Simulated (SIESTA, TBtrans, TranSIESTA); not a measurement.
# Green-function transport: 2 layers of Rh in Fe(100), on the host's in-plane sites, part 4 of 4

Aim: the magnetoresistance of 2 layers of Rh in Fe(100), on the host's in-plane sites. The current runs along the third cell vector; the first and last atoms are layers of the leads.

SIESTA 5.4.2, TranSIESTA 5.4.2 and TBtrans 5.4.2; PBE, numerical atomic orbitals (SZP), PseudoDojo norm-conserving files converted to PSML; Green functions with half-infinite leads (the session's first sound run).

So far, conductance (G₀): step 4 (transmission at zero bias, case parallel) 0.723.

### 6. Self-consistent junction, 0 V, case antiparallel

This step: PBE, numerical atomic orbitals (SZP), PseudoDojo norm-conserving files converted to PSML; open system by non-equilibrium Green functions (TranSIESTA 5.4.2).

System of this step: 2 layers of Rh in Fe(100), on the host's in-plane sites, antiparallel. The cell holds 18 atoms: 16 Fe and 2 Rh. Cell: a = 2.830 Å, b = 2.830 Å, c = 26.147 Å, α = 90.0°, β = 90.0°, γ = 90.0°. Regions: left electrode layer, 6 atoms (6 Fe); scattering region, 6 atoms (4 Fe and 2 Rh); right electrode layer, 6 atoms (6 Fe). The structure's axis is c.

Changed here: antiparallel.

DEV.fdf reads:

```
SystemLabel DEV
NumberOfAtoms 18
NumberOfSpecies 2
%block ChemicalSpeciesLabel
  1 26 Fe
  2 45 Rh
%endblock ChemicalSpeciesLabel
LatticeConstant 1.0 Ang
%block LatticeVectors
  2.830000 0.000000 0.000000
  0.000000 2.830000 0.000000
  0.000000 0.000000 26.147466
%endblock LatticeVectors
AtomicCoordinatesFormat Ang
%block AtomicCoordinatesAndAtomicSpecies
  0.000000 0.000000 0.707500 1
  1.415000 1.415000 2.122500 1
  0.000000 0.000000 3.537500 1
  1.415000 1.415000 4.952500 1
  0.000000 0.000000 6.367500 1
  1.415000 1.415000 7.782500 1
  0.000000 0.000000 9.197500 1
  1.415000 1.415000 10.612500 1
  0.000000 0.000000 12.196866 2
  1.415000 1.415000 13.950599 2
  0.000000 0.000000 15.534966 1
  1.415000 1.415000 16.949966 1
  0.000000 0.000000 18.364966 1
  1.415000 1.415000 19.779966 1
  0.000000 0.000000 21.194966 1
  1.415000 1.415000 22.609966 1
  0.000000 0.000000 24.024966 1
  1.415000 1.415000 25.439966 1
%endblock AtomicCoordinatesAndAtomicSpecies
%block DM.InitSpin
  1 2.50
  2 2.50
  3 2.50
  4 2.50
  5 2.50
  6 2.50
  7 2.50
  8 2.50
  11 -2.50
  12 -2.50
  13 -2.50
  14 -2.50
  15 -2.50
  16 -2.50
  17 -2.50
  18 -2.50
%endblock DM.InitSpin
XC.Functional GGA
XC.Authors PBE
PAO.BasisSize SZP
PAO.EnergyShift 0.01 Ry
PAO.SplitNorm 0.15
Mesh.Cutoff 300 Ry
ElectronicTemperature 300 K
Spin polarized
MaxSCFIterations 200
SCF.MustConverge true
SCF.DM.Tolerance 0.002
SCF.H.Tolerance 0.03 eV
TS.SCF.DM.Tolerance 0.0001
TS.SCF.H.Tolerance 2.205e-04 Ry
SCF.Mixer.Method Pulay
SCF.Mixer.Weight 0.05
SCF.Mixer.History 10
WriteMullikenPop 1
%block kgrid.MonkhorstPack
  10 0 0 0.0
  0 10 0 0.0
  0 0 2 0.0
%endblock kgrid.MonkhorstPack
%block TS.Elecs
  Left
  Right
%endblock TS.Elecs
%block TS.Elec.Left
  HS ELEC.TSHS
  DM-init bulk
  chemical-potential Left
  semi-inf-direction -A3
  electrode-position 1
  bulk true
  Eta 0.0001 eV
  Out-of-core true
  tbt.Out-of-core false
%endblock TS.Elec.Left
%block TS.Elec.Right
  HS ELECR.TSHS
  DM-init bulk
  chemical-potential Right
  semi-inf-direction +A3
  electrode-position end -1
  bulk true
  Eta 0.0001 eV
  Out-of-core true
  tbt.Out-of-core false
%endblock TS.Elec.Right
%block TS.ChemPots
  Left
  Right
%endblock TS.ChemPots
%block TS.ChemPot.Left
  mu V/2
  contour.eq
    begin
      C-Left
      T-Left
    end
%endblock TS.ChemPot.Left
%block TS.Contour.C-Left
  part circle
  from -110.0 eV + V/2 to -10 kT + V/2
  points 40
  method g-legendre
%endblock TS.Contour.C-Left
%block TS.Contour.T-Left
  part tail
  from prev to inf
  points 10
  method g-fermi
%endblock TS.Contour.T-Left
%block TS.ChemPot.Right
  mu -V/2
  contour.eq
    begin
      C-Right
      T-Right
    end
%endblock TS.ChemPot.Right
%block TS.Contour.C-Right
  part circle
  from -110.0 eV - V/2 to -10 kT - V/2
  points 40
  method g-legendre
%endblock TS.Contour.C-Right
%block TS.Contour.T-Right
  part tail
  from prev to inf
  points 10
  method g-fermi
%endblock TS.Contour.T-Right
TS.Elecs.Neglect.Principal true
TS.Contours.Eq.Pole 2.5 eV
%block TS.Contours.nEq
  neq
%endblock TS.Contours.nEq
%block TS.Contour.nEq.neq
  part line
  from -|V|/2 - 5 kT to |V|/2 + 5 kT
  delta 0.02 eV
  method mid-rule
%endblock TS.Contour.nEq.neq
Diag.ParallelOverK true
SaveElectrostaticPotential true
DM.UseSaveDM true
SolutionMethod transiesta
TS.Voltage 0 eV
TS.SCF.dQ.Converge false
TS.Contours.nEq.Eta 0.005 eV
```

Launch:

```console
OMP_NUM_THREADS=1 mpirun -n 4 siesta DEV.fdf > antiparallel.scf0.out
```

The program printed:

```text
[...]
initatomlists: Number of atoms, orbitals, and projectors:     18   234   324
siesta: k-grid: Number of k-points = 116
ts: Voltage                                         =    0.0000 Volts
Attempting to read DM, EDM from TSDE file... Failed...
Attempting to read DM from file... Failed...
InitMesh: MESH = 30 x 30 x 288 = 259200
[...]
iscf     Eharris(eV)        E_KS(eV)     FreeEng(eV)     dDmax    Ef(eV) dHmax(eV)
[...]
ts-scf:   30   -77543.321359   -77543.313547   -77543.313547  0.000353 -3.903243  0.024233
[...]
ts-scf:   32   -77543.277771   -77543.296061   -77543.296061  0.000206 -3.903243  0.005157
ts-q:    97.627    95.568     0.413    95.568     0.413  0.197E-01  0.108E-05
ts-scf:   33   -77543.302374   -77543.299208   -77543.299208  0.000023 -3.903243  0.001087
[...]
SCF Convergence by DM+H criterion
max |DM_out - DM_in|         :     0.0000229888
max |H_out - H_in|      (eV) :     0.0010867191
     Q(TS) - Q(dev)          :     0.0197347641
SCF cycle converged after 33 iterations
Total charge                  [Q]  :    145.00987    145.00987    290.01973
Excess charge                [dQ]  :  1.97348E-02
siesta:         Total =  -60928.689592
siesta:         Fermi =      -3.903243
Job completed
```

Run time: 6.6 min. Hardware: 4 MPI ranks of Arm Neoverse V1, shared host; peak memory 0.97 GiB.

Numbers from this step:

```
orbitals                         : 234
excess charge of the open region : 0.0197 e
```

The open region is not held to a fixed charge; it ends 0.020 electron over neutrality, which is small. The largest force on an atom between the electrode layers and over 3 Å from them is 1.3 eV/Å, so this geometry lies well off its minimum at this level.

### 7. Transmission at zero bias, case antiparallel

This step: PBE, numerical atomic orbitals (SZP), PseudoDojo norm-conserving files converted to PSML; open system by non-equilibrium Green functions (TBtrans 5.4.2).

TBT.fdf reads:

```
TS.Voltage 0 eV
%block TBT.k
  18 0 0 0.0
  0 18 0 0.0
  0 0 1 0.0
%endblock TBT.k
%block TBT.Contour.line
  from -1.02 eV to 1.02 eV
  delta 0.04 eV
  method mid-rule
%endblock TBT.Contour.line
TBT.T.Bulk true
TBT.DOS.Gf true
TBT.T.Eig 0
TBT.Elecs.Eta 0.0001 eV
%include DEV.fdf
```

Launch:

```console
OMP_NUM_THREADS=1 mpirun -n 4 tbtrans TBT.fdf > antiparallel.tbt0.out
```

The program printed:

```text
[set-up: chosen lines alone; mixer, timer, moment and ruler lines and repeats of a warning are left out throughout]
                           *  WELCOME TO TBtrans  *
reinit: Reading from file TBT.fdf
reinit: System Label: DEV
tbt: Number of transport k-points = 164
tbt: Electronic temperature (reference)             =  300.0000 K
tbt: No applied bias
tbt:           >> Electrodes <<
tbt: >> Left
tbt:   Chemical shift                               =    0.000000 eV
tbt:   Electronic temperature                       =  300.000000 K
[...]
Left principal cell is perfect!
 Right principal cell is perfect!
Region (6): [A]-device
  [ 7 -- 12 ]
  [ 1 -- 6 ]
  [ 7 -- 10 ]
  [ 13 -- 18 ]
  [ 9 -- 12 ]
Region (3): [TRI] device region
tbt: [memory] sum of electrode and sparse: 5.890 MB
tbt: Estimated file size of DEV.TBT_UP.nc: 7.572 MB
[...]
Currents (ensure entire Fermi function window):
Left -> Right, V [V] / I [A]:  0.00000     V /  0.00000     A
Left -> Right, V [V] / P [W]:  0.00000     V /  0.00000     W
[...]
tbt: Estimated file size of DEV.TBT_DN.nc: 7.572 MB
[...]
Currents (ensure entire Fermi function window):
Left -> Right, V [V] / I [A]:  0.00000     V /  0.00000     A
Left -> Right, V [V] / P [W]:  0.00000     V /  0.00000     W
```

Wall time 3.3 min (4 MPI ranks); peak memory 0.3 GiB.

This step gave:

| Quantity | Value |
| --- | --- |
| transmission of spin up | 0.2409 |
| transmission of spin down | 0.2409 |
| conductance | 0.2415 G₀ |
| conductance per area | 2.34e14 S/m² |
| thermopower | 14.70 μV/K |

Each spin. Transmission, up = down against energy, zero at the Fermi level:

| energy (eV) | transmission, up = down |
| --- | --- |
| -1.000 | 0.456 |
| -0.880 | 0.652 |
| -0.760 | 0.733 |
| -0.640 | 0.704 |
| -0.560 | 0.744 |
| -0.520 | 0.714 |
| -0.400 | 0.473 |
| -0.280 | 0.406 |
| -0.160 | 0.320 |
| -0.040 | 0.262 |
| 0.000 | 0.241 |
| 0.040 | 0.223 |
| 0.160 | 0.175 |
| 0.280 | 0.134 |
| 0.400 | 0.158 |
| 0.520 | 0.190 |
| 0.640 | 0.224 |
| 0.760 | 0.296 |
| 0.880 | 0.370 |
| 1.000 | 0.452 |

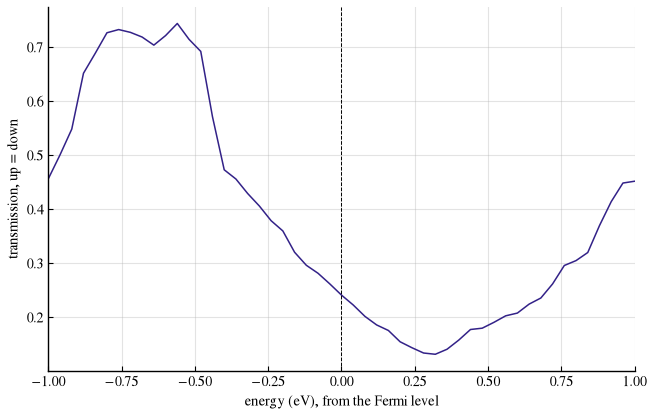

Transmission, up = down, plotted against energy.

The conductance is 0.242 G0, 0.33 times that of the case parallel. By hand: Mott's formula S = −(π²k²T/3e) d ln T/dE has the factor 7.33 µV/K × eV at 300 K; T(−0.05 eV) = 0.5333 and T(+0.05 eV) = 0.4347 give a slope of -2.04 per eV and S ≈ 15.0 µV/K, against 14.7 from the full integral. Per area that is a resistance of 0.00428 Ω µm².

### 8. Magnetoresistance

This step: magnetoresistance from the two alignments (SIESTA post-processed).

The two alignments give the magnetoresistance, (G parallel − G antiparallel) / G antiparallel.

Numbers from this step:

```
conductance, parallel     : 0.7225 G₀
conductance, antiparallel : 0.2415 G₀
magnetoresistance         : 199.1 %
```

### 9. Outcome

```
conductance, parallel     : 0.723 G₀
conductance, antiparallel : 0.242 G₀
magnetoresistance         : 199 %
```

Turning one lead's moments takes the conductance from 0.723 to 0.242 G0, a magnetoresistance of (0.7225 − 0.2415) / 0.2415 = 199 %. In the case parallel the junction passes 53 % of what the lead's channels allow. Its spin polarisation (up − down)/(up + down) at the Fermi level is 69 %, and it runs from 68 to 70 % within 0.08 eV. The geometry stands as built, unrelaxed; at zero bias the first case bears forces up to 0.99 eV/Å on atoms away from the electrode layers. The transverse mesh and the energy step were not refined, so the conductance is not shown to be converged. TranSIESTA warns that the electrodes have fewer than the 20 k-points along the current that it recommends. The film keeps the host's in-plane lattice and layer stacking, a strained phase that need not be stable. On a (100) face fcc and bcc stackings are joined by the ratio c/a, 1 for bcc and 1.41 for fcc; the thickest film has 1.24. Moments are collinear throughout. Of the session's 8 records, 1 is not shown: repeated electrode runs and relaxations, cycles of the same form as earlier ones, some side tests of settings, or summaries that rest on unsound runs.

[Logs are printed without paths, hosts, clocks, repeated set-up lines and the standing remarks that a program may print on its own settings, such as how far it seeks lower states.]

[Hosts, paths, dates, database ids (printed as entryN), source tags and the programs' standing remarks are cut or masked in the printed files.]

[The hand estimate by Mott's formula is printed only where it lies within 25 % of the full integral.]
